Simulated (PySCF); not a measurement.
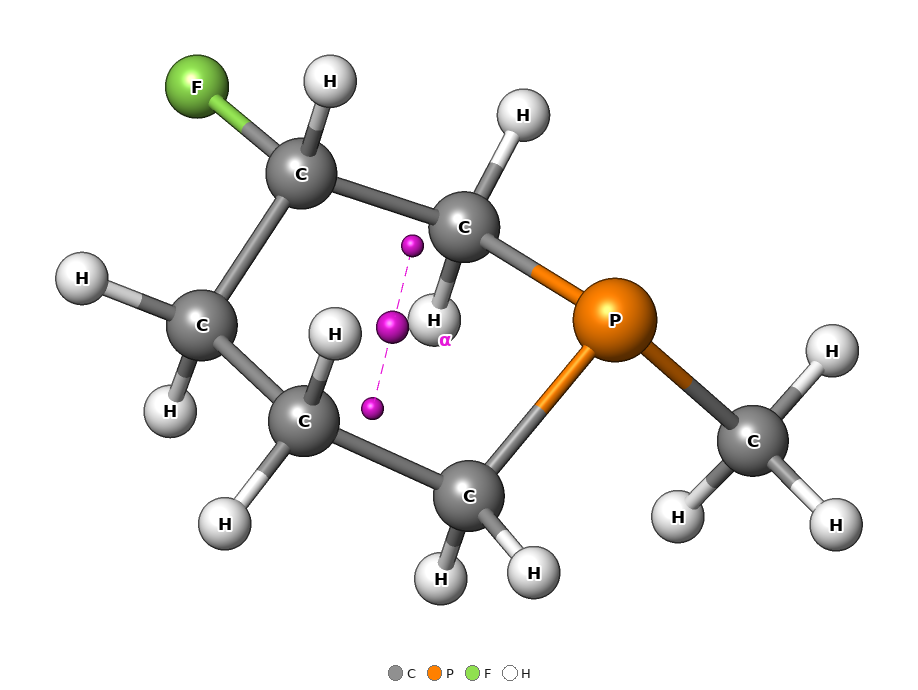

The small points mark where nucleus-independent chemical shifts (NICS) were computed: at the centre of each lettered ring and 1 Å above and below it. Computed geometry: GFN2-xTB optimisation. No frequency run is at hand to confirm it as a minimum. Method: GIAO PBE0/pcSseg-1 NMR shielding, non-relativistic, gas phase (PySCF 2.14.0).

Give NICS(0), NICS(1) and the out-of-plane component NICS(1)zz for each ring (means of the two sides).

| ring | members | NICS(0) | NICS(1) | NICS(1)zz |
| --- | --- | --- | --- | --- |
| α | C5P | −4.9 | −3.5 | 2.4 |

Values in ppm.

### What do the values say about the ring currents?

Ring α: weak, as in a non-aromatic ring. NICS is one index among several.

The geometry is semi-empirical. Around P such bond lengths and angles can be off by a tenth of an ångström or more and by several degrees, and values that hang on the shape move with them.

Time and hardware: the PBE0/pcSseg-1 NMR shielding run behind this (20 atoms in its input) took 31 s of wall time on one thread (processor not recorded).
